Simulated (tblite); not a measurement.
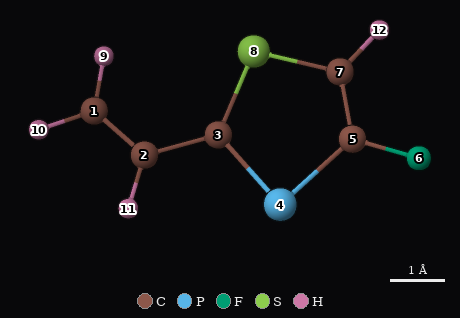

This is the input geometry for a relaxation of C5H4FPS. Style: ball-and-stick. Shown at a tilt.

Level of theory: GFN2-xTB geometry optimisation, gas phase (tblite 0.8.0).

```xyz
12

C    -2.5011    0.5317    0.4711
C    -1.6673   -0.0277   -0.4073
C    -0.2382   -0.0971   -0.2199
P     0.7541   -0.9237   -1.5675
C     2.2557   -0.5760   -0.5914
F     3.4517   -0.9628   -1.0707
C     2.1804    0.0929    0.6019
S     0.6159    0.5604    1.1474
H    -2.1931    1.0012    1.3996
H    -3.5802    0.5381    0.2688
H    -2.0907   -0.4767   -1.2988
H     3.0140    0.3389    1.2407
```

Q: What does the optimiser find from here?

A: The atom that moves furthest after the best rigid fit is H9 (0.098 Å). Largest moves by element: H 0.098 Å, C 0.081 Å, P 0.080 Å, S 0.073 Å, F 0.036 Å. Near-neighbour distances that change, for instance: C3–P4 1.867 → 1.727 Å, P4–C5 1.824 → 1.773 Å, C1–H10 1.098 → 1.075 Å, C5–C7 1.370 → 1.355 Å. Among the angles between lasting bonds that change: C2–C3–P4 117.0° → 122.4°, C2–C3–S8 124.7° → 120.0°, C3–C2–H11 118.3° → 114.3°. The energy falls by 7.81 kcal/mol in 28 geometry steps.

History of the run:

```csv
step,"E − E(0), kcal/mol"
0,0.00
1,-5.75
2,-7.10
3,-7.45
4,-7.53
5,-7.58
6,-7.61
7,-7.66
8,-7.68
9,-7.70
10,-7.72
11,-7.73
12,-7.74
13,-7.75
14,-7.75
15,-7.76
16,-7.77
17,-7.77
18,-7.78
19,-7.78
20,-7.79
21,-7.80
22,-7.80
23,-7.80
24,-7.80
25,-7.81
26,-7.81
27,-7.81
28,-7.81
```

The structure at the end:

```xyz
12

C    -2.4767    0.5309    0.4733
C    -1.6630   -0.0392   -0.4130
C    -0.2335   -0.1318   -0.2934
P     0.7471   -0.8919   -1.4942
C     2.2271   -0.5580   -0.5771
F     3.4236   -0.9485   -1.0534
C     2.1420    0.0947    0.6074
S     0.5668    0.5357    1.0995
H    -2.1004    0.9796    1.3783
H    -3.5406    0.5652    0.3216
H    -2.0643   -0.4838   -1.3154
H     2.9730    0.3463    1.2403
```

After the run, drawn alike:

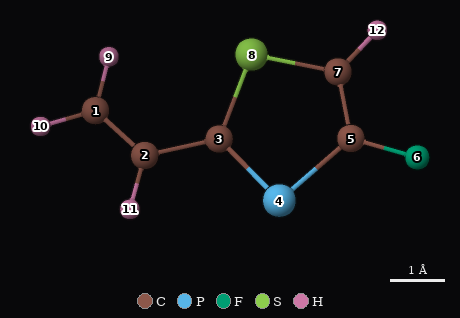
